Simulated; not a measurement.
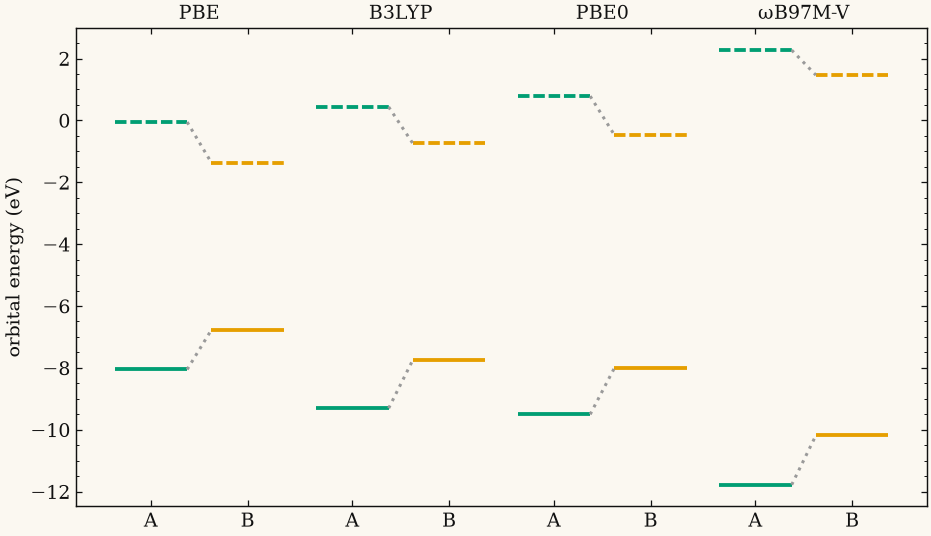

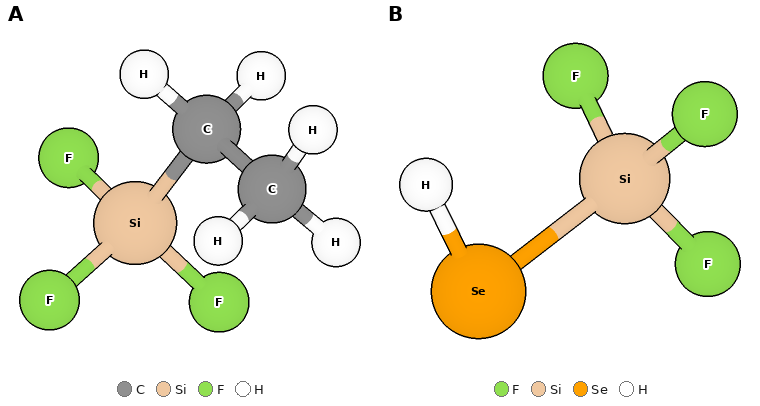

One change: A, C₂H₅F₃Si (SMILES CC[Si](F)(F)F), becomes B, SiHSeF₃ (SMILES F[Si](F)(F)[SeH]). C₂H₅ on Si is replaced by SeH. HOMO (solid) and LUMO (dashed) computed in def2-TZVPP at PBE0-D4/def2-TZVP geometries, both minima by their frequencies, gas phase. Empty levels above zero depend strongly on the basis.

Q: What does the change do to HOMO and LUMO?

A: PBE: the HOMO rises by 1.28 eV, the LUMO falls by 1.31 eV, and the separation goes from 8.00 to 5.41 eV. B3LYP: the HOMO rises by 1.56 eV, the LUMO falls by 1.18 eV, and the separation goes from 9.74 to 7.00 eV. PBE0: the HOMO rises by 1.50 eV, the LUMO falls by 1.25 eV, and the separation goes from 10.29 to 7.54 eV. ωB97M-V: the HOMO rises by 1.59 eV, the LUMO falls by 0.81 eV, and the separation goes from 14.05 to 11.65 eV.

Q: Do the functionals agree on the effect?

A: They agree on the direction for both levels; the HOMO shift lies between 1.28 and 1.59 eV and the LUMO shift between −1.31 and −0.81 eV, while the separations themselves differ by up to 6.2 eV between functionals.
